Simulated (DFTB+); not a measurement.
**C3H4O (SMILES OC1=CC1): DFTB2-D4**

What is the energy change on altering one bond length of C3H4O at DFTB2-D4? 

The calculation is run with DFTB+ 25.1.

9 further runs of the same task are left out: 9 set aside as unsound or not needed.

### Step 1. The molecule

C3H4O has 8 atoms, charge 0, and is taken as a singlet. SMILES: `OC1=CC1`. Geometry: relaxed at GFN2-xTB. This is one conformer, not always the lowest.

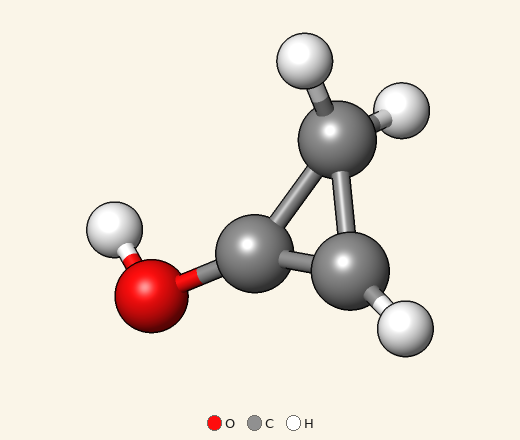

The structure, seen from a chosen angle (oxygen red, carbon grey, hydrogen white).

### Step 2. Energy and forces at DFTB2-D4

File geo.xyz:

```xyz
8

O     -0.878700     1.426620    -0.800320
C     -0.195130     0.551450    -0.070520
C      0.517520     0.255190     0.972460
C      0.241160    -0.873030    -0.001280
H     -1.236620     1.001260    -1.589040
H      0.993130     0.516210     1.882070
H      1.033940    -1.230240    -0.652930
H     -0.475310    -1.647460     0.259550
```

File dftb_in.hsd:

```
# DFTB2 energy and gradient
Geometry = xyzFormat {
  <<< "geo.xyz"
}

Hamiltonian = DFTB {
  SCC = Yes
  SlaterKosterFiles = Type2FileNames {
    Prefix = "slakos/"
    Separator = ""
    Suffix = ".spl"
    LowerCaseTypeName = Yes
  }
  MaxAngularMomentum {
    O = "p"
    C = "p"
    H = "s"
  }
  Charge = 0
  SCCTolerance = 1e-08
  MaxSCCIterations = 300
  Filling = Fermi {
    Temperature [K] = 300
  }
  SpinPolarisation = Colinear {
    UnpairedElectrons = 0
  }
  SpinConstants {
    ShellResolvedSpin = No
    O = -0.028
    C = -0.023
    H = -0.072
  }
  Dispersion = DftD4 {
    s6 = 1.0
    s8 = 1.2916225
    s9 = 0.0
    a1 = 0.5965326
    a2 = 4.8778602
  }
}

Analysis {
  PrintForces = Yes
}

Options {
  WriteResultsTag = Yes
}

ParserOptions {
  ParserVersion = 14
}
```

Run with:

```console
$ dftb+ > dftb.out
```

Standard output:

```text
|  DFTB+ development version (commit: a23bfb2)

Reading input file 'dftb_in.hsd'
Parser version: 14

--------------------------------------------------------------------------------
Reading SK-files:
./slakos/oo.spl
./slakos/oc.spl
./slakos/oh.spl
./slakos/cc.spl
./slakos/ch.spl
./slakos/hh.spl
Done.

Processed input in HSD format written to 'dftb_pin.hsd'

Starting initialization...
--------------------------------------------------------------------------------
OpenMP threads:              1
Chosen random seed:          592088005
Current stacksize:           unlimited
Mode:                        Static calculation
Self consistent charges:     Yes
SCC-tolerance:                 0.100000E-07
Max. scc iterations:                    300
Shell resolved Hubbard:      No
Spin polarisation:           Yes
Nr. of up electrons:            11.000000
Nr. of down electrons:          11.000000
Periodic boundaries:         No
Electronic solver:           Relatively robust
Mixer:                       Broyden mixer
Mixing parameter:                  0.200000
Nr. of chrg. vec. in memory:            300
Max. SCC-cycles:                        300
Electronic temperature:              0.950045E-03 H      0.258520E-01 eV
Initial charges:             Set automatically (system chrg:   0.000E+00)
Included shells:             O:  s, p
                             C:  s, p
                             H:  s
Using DFT-D4 dispersion corrections
Spin coupling constants:     O   1(s)-1(s):  -0.280000E-01
                             O   1(s)-2(p):  -0.280000E-01
                             O   2(p)-1(s):  -0.280000E-01
                             O   2(p)-2(p):  -0.280000E-01
                             C   1(s)-1(s):  -0.230000E-01
                             C   1(s)-2(p):  -0.230000E-01
                             C   2(p)-1(s):  -0.230000E-01
                             C   2(p)-2(p):  -0.230000E-01
                             H   1(s)-1(s):  -0.720000E-01
Extra options:
                             Mulliken analysis
                             Force calculation
Force type                   original

--------------------------------------------------------------------------------

***  Geometry step: 0

 iSCC Total electronic   Diff electronic      SCC error
    1   -0.10155196E+02    0.00000000E+00    0.58698046E+00
    2   -0.10159430E+02   -0.10155196E+02    0.12093308E+00
    3   -0.10161419E+02   -0.42345544E-02    0.69696885E-01
    4   -0.10162298E+02   -0.19881531E-02    0.16498974E-01
    5   -0.10162380E+02   -0.87910942E-03    0.11167910E-02
    6   -0.10162380E+02   -0.82077583E-04    0.55306771E-03
    7   -0.10162381E+02   -0.59897271E-06    0.22895637E-03
    8   -0.10162381E+02   -0.36120137E-06    0.27928947E-04
    9   -0.10162381E+02   -0.79183149E-08    0.87964063E-05
   10   -0.10162381E+02   -0.17298873E-09    0.42562184E-06
   11   -0.10162381E+02   -0.39145576E-10    0.64312752E-07
   12   -0.10162381E+02   -0.56843419E-13    0.27555708E-07
   13   -0.10162381E+02   -0.17763568E-14    0.11843765E-09

Total Energy:                       -9.8497621239 H         -268.0257 eV
Extrapolated to 0K:                 -9.8497621239 H         -268.0257 eV
Total Mermin free energy:           -9.8497621239 H         -268.0257 eV
Force related energy:               -9.8497621239 H         -268.0257 eV

--------------------------------------------------------------------------------
--------------------------------------------------------------------------------
SCC                                    +       0.01 ( 82.0%)       0.03 ( 90.3%)
--------------------------------------------------------------------------------
Missing                                +       0.00 ( 18.0%)       0.00 (  9.7%)
Total                                  =       0.02 (100.0%)       0.03 (100.0%)
--------------------------------------------------------------------------------
```

detailed.out:

```text
Fermi distribution function

Calculation with static geometry

********************************************************************************
 iSCC Total electronic   Diff electronic      SCC error
   13   -0.10162381E+02   -0.17763568E-14    0.11843765E-09
********************************************************************************

 Total charge:    -0.00000000

 Atomic gross charges (e)
 Atom           Charge
    1      -0.31920980
    2       0.22049282
    3      -0.26320510
    4      -0.18124176
    5       0.30643337
    6       0.13661942
    7       0.05011013
    8       0.05000092

Nr. of electrons (up):     11.00000000
Atom populations (up)
 Atom       Population
    1       3.15960490
    2       1.88975359
    3       2.13160255
    4       2.09062088
    5       0.34678331
    6       0.43169029
    7       0.47494493
    8       0.47499954

l-shell populations (up)
 Atom Sh.   l       Population
    1   1   0       0.84925532
    1   2   1       2.31034958
    2   1   0       0.54091490
    2   2   1       1.34883869
    3   1   0       0.60642433
    3   2   1       1.52517822
    4   1   0       0.60952947
    4   2   1       1.48109141
    5   1   0       0.34678331
    6   1   0       0.43169029
    7   1   0       0.47494493
    8   1   0       0.47499954

Orbital populations (up)
 Atom Sh.   l   m       Population  Label
    1   1   0   0       0.84925532  s
    1   2   1  -1       0.81273169  p_y
    1   2   1   0       0.68081619  p_z
    1   2   1   1       0.81680170  p_x
    2   1   0   0       0.54091490  s
    2   2   1  -1       0.43090981  p_y
    2   2   1   0       0.47218120  p_z
    2   2   1   1       0.44574768  p_x
    3   1   0   0       0.60642433  s
    3   2   1  -1       0.51426351  p_y
    3   2   1   0       0.46179007  p_z
    3   2   1   1       0.54912464  p_x
    4   1   0   0       0.60952947  s
    4   2   1  -1       0.41670267  p_y
    4   2   1   0       0.54973002  p_z
    4   2   1   1       0.51465873  p_x
    5   1   0   0       0.34678331  s
    6   1   0   0       0.43169029  s
    7   1   0   0       0.47494493  s
    8   1   0   0       0.47499954  s

Nr. of electrons (down):     11.00000000
Atom populations (down)
 Atom       Population
    1       3.15960490
    2       1.88975359
    3       2.13160255
    4       2.09062088
    5       0.34678331
    6       0.43169029
    7       0.47494493
    8       0.47499954

l-shell populations (down)
 Atom Sh.   l       Population
    1   1   0       0.84925532
    1   2   1       2.31034958
    2   1   0       0.54091490
    2   2   1       1.34883869
    3   1   0       0.60642433
    3   2   1       1.52517822
    4   1   0       0.60952947
    4   2   1       1.48109141
    5   1   0       0.34678331
    6   1   0       0.43169029
    7   1   0       0.47494493
    8   1   0       0.47499954

Orbital populations (down)
 Atom Sh.   l   m       Population  Label
    1   1   0   0       0.84925532  s
    1   2   1  -1       0.81273169  p_y
    1   2   1   0       0.68081619  p_z
    1   2   1   1       0.81680170  p_x
    2   1   0   0       0.54091490  s
    2   2   1  -1       0.43090981  p_y
    2   2   1   0       0.47218120  p_z
    2   2   1   1       0.44574768  p_x
    3   1   0   0       0.60642433  s
    3   2   1  -1       0.51426351  p_y
    3   2   1   0       0.46179007  p_z
    3   2   1   1       0.54912464  p_x
    4   1   0   0       0.60952947  s
    4   2   1  -1       0.41670267  p_y
    4   2   1   0       0.54973002  p_z
    4   2   1   1       0.51465873  p_x
    5   1   0   0       0.34678331  s
    6   1   0   0       0.43169029  s
    7   1   0   0       0.47494493  s
    8   1   0   0       0.47499954  s

Spin  up
Fermi level:                        -0.0914233044 H           -2.4878 eV
Band energy:                        -4.7970611724 H         -130.5347 eV
TS:                                  0.0000000000 H            0.0000 eV
Band free energy (E-TS):            -4.7970611724 H         -130.5347 eV
Extrapolated E(0K):                 -4.7970611724 H         -130.5347 eV
Input / Output electrons (up):     11.0000000000     11.0000000000

Spin  down
Fermi level:                        -0.0914233044 H           -2.4878 eV
Band energy:                        -4.7970611724 H         -130.5347 eV
TS:                                  0.0000000000 H            0.0000 eV
Band free energy (E-TS):            -4.7970611724 H         -130.5347 eV
Extrapolated E(0K):                 -4.7970611724 H         -130.5347 eV
Input / Output electrons (down):     11.0000000000     11.0000000000

Energy H0:                         -10.1763949250 H         -276.9138 eV
Energy SCC:                          0.0140142218 H            0.3813 eV
Energy SPIN:                         0.0000000000 H            0.0000 eV
Total Electronic energy:           -10.1623807032 H         -276.5324 eV
Repulsive energy:                    0.3144209821 H            8.5558 eV
Dispersion energy:                  -0.0018024028 H           -0.0490 eV
Total energy:                       -9.8497621239 H         -268.0257 eV
Extrapolated to 0:                  -9.8497621239 H         -268.0257 eV
Total Mermin free energy:           -9.8497621239 H         -268.0257 eV
Force related energy:               -9.8497621239 H         -268.0257 eV

Non-constrained calculation

SCC converged

Total Forces
    1     -0.004047773478      0.020131853614      0.002541484640
    2     -0.013112955234     -0.007679065037     -0.025247465761
    3      0.012374983053     -0.017621545938      0.012332456797
    4     -0.000660232602      0.016992562897      0.006961952928
    5     -0.004452193011     -0.006088605589     -0.010167877132
    6      0.008939323818      0.006725137745      0.017905018646
    7      0.009511261803     -0.003739432135     -0.007618309909
    8     -0.008552414349     -0.008720905557      0.003292739792

Maximal derivative component:        0.252475E-01 au

Dipole moment:   -0.29795904   -0.01779431   -0.50144232 au
Dipole moment:   -0.75733641   -0.04522862   -1.27453936 Debye
```

It took 0.12 s on 1 thread of Intel Xeon Platinum 8488C (Sapphire Rapids), shared host.

(Continued in part 2 of 2.)
